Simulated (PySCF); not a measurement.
# C$_{3}$HF$_{3}$N$_{2}$S: what the fields show

The calculation's input:

```
{"job": {"kind": "uv", "xc": "B3LYP", "basis": "def2-SVPD", "nstates": 8, "ntriplets": 3}, "charge": 0, "multiplicity": 1}
F     -1.954401    -0.941201    -0.808617
C     -1.389473    -0.113186     0.077171
F     -1.877336    -0.434877     1.280446
F     -1.840787     1.120636    -0.205211
C      0.105604    -0.164758     0.034321
C      0.951712     0.884161    -0.251222
S      2.542763     0.292404    -0.169375
N      2.004794    -1.224531     0.218235
N      0.759483    -1.313146     0.287133
H      0.706523     1.899153    -0.485410
```

Run with:

```sh
OMP_NUM_THREADS=1 python probes_run.py task.json out
```

Geometry: GFN2-xTB.

All numbers below come from B3LYP/def2-SVPD, SCF density, gas phase in PySCF.

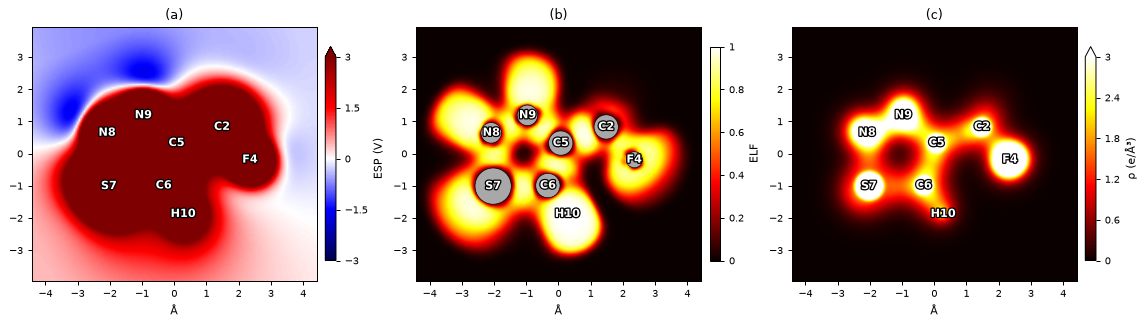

Figure 1. (a) electrostatic potential; (b) ELF; (c) electron density on the plane of atoms C2, C5 and N9. Grey discs cover the atomic cores in the ELF map.

Question: What does the map show?

Answer: The section cuts through C, F, S, N and H sites. N–N (1.25 Å): ρ at the midpoint is about 3.1 e/Å³; the ELF peaks at about 0.90 between the atoms, as expected for localised, covalent bonding. C–F (1.34 Å): ρ at the midpoint is about 2.4 e/Å³; the ELF peaks at about 0.85 between the atoms (a polar covalent bond). C–N (1.35 Å): ρ at the midpoint is about 2.5 e/Å³; the ELF peaks at about 0.90 between the atoms (a covalent bond). C–C (1.38 Å): the density is about 2.1 e/Å³ at the midpoint; the ELF peaks at about 0.95 between the atoms: localised, covalent bonding. S–N (1.66 Å): the density is about 1.6 e/Å³ at the midpoint; the ELF peaks at about 0.90 between the atoms, as expected for a covalent bond. The ELF also peaks beside S7, F4, N8 and N9, away from the bonds: lone-pair regions. In this plane, outside the dense part of the molecule, the potential is most negative (−1.7 V) near N9.

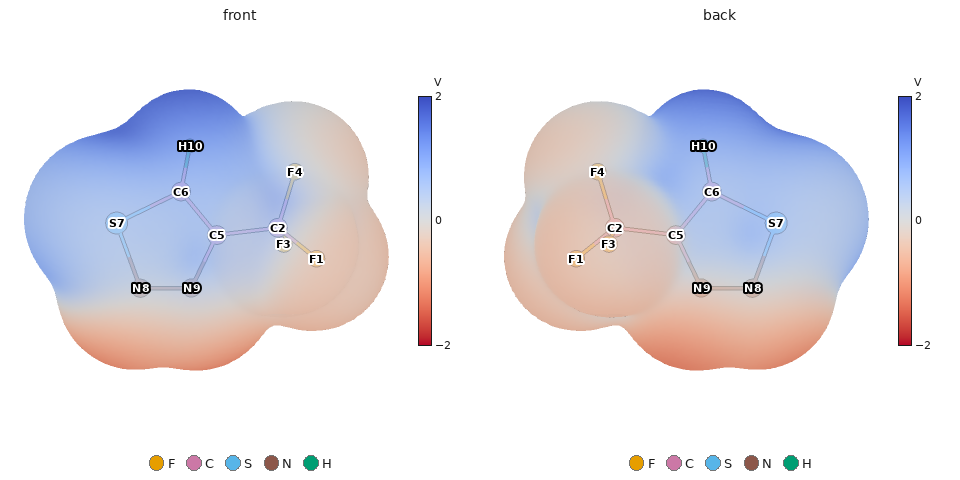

Figure 2. The molecular electrostatic potential painted on the density surface at 0.001 e/bohr³, seen from the front and from behind; red is negative and blue positive.

Question: Where is the surface potential most negative and most positive?

Answer: The most negative region (about −1.2 V) lies over N9, the most positive (about +1.7 V) over C6, S7 and H10. N9 is a likely acceptor of a hydrogen bond.

Question: What dipole moment does the calculation give?

Answer: Its dipole moment is 3.86 D.

Run time: the TDDFT B3LYP/def2-SVPD run behind this (10 atoms in its input) took 96 s of wall time on one thread (processor not recorded).
